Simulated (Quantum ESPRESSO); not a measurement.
# Dipole at the next field: 1T-SbSBr, 1 layer

**Set-up.** Quantum ESPRESSO 7.5, PBE, GBRV ultrasoft; sawtooth field along the normal with dipole correction, ions clamped, threshold 1e-9 Ry; cell area 13.794 Å².

```
field (V/Å)  dipole (e Å a cell)
          0              0.00885
        0.1              0.04739
        0.2              0.08586
```

**Question.** What is the dipole at 0.3 V/Å, and what electrostatic thickness 4πα/A follows from the rows?

**Fit.** The slope is (0.08586 − (0.00885))/0.2 = 0.3851 e Å²/V, so 4πα/A = 180.95 × 0.3851/13.794 = 5.05 Å. Linear response gives p = 0.00885 + 0.3851 × (0.3) = 0.12436 e Å; a parabola through the three rows gives 0.12426.

**The withheld run.** p = 0.12433 e Å. The line misses by 0.0 % of the induced dipole and the parabola by 0.1 %. The response is linear over this range.

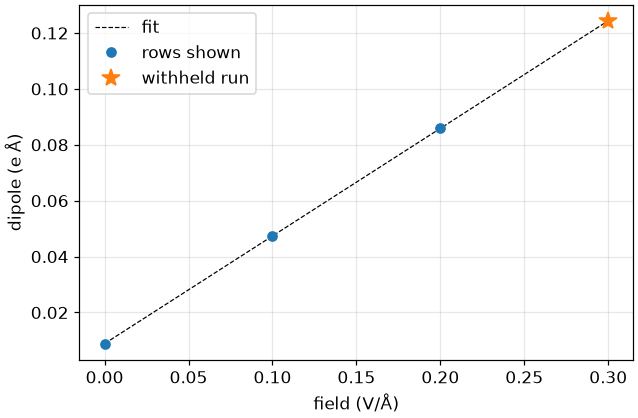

The rows shown, the fit and the withheld run.

Caveats: Electrons alone respond; local and semilocal functionals tend to overscreen.

Measured cost of this study's runs, whether or not they are used above (Quantum ESPRESSO's pw.x, SCF, PBE, SbSBr, 3 atoms, k-mesh 12×12×1, cutoff 40 Ry): 4 runs, 46 to 53 s each, on 4 MPI ranks of AMD EPYC 9R14 (Zen 4), shared host.

[Logs are printed without paths, hosts, clocks, repeated set-up lines and the standing remarks that a program may print on its own settings, such as how far it seeks lower states.]
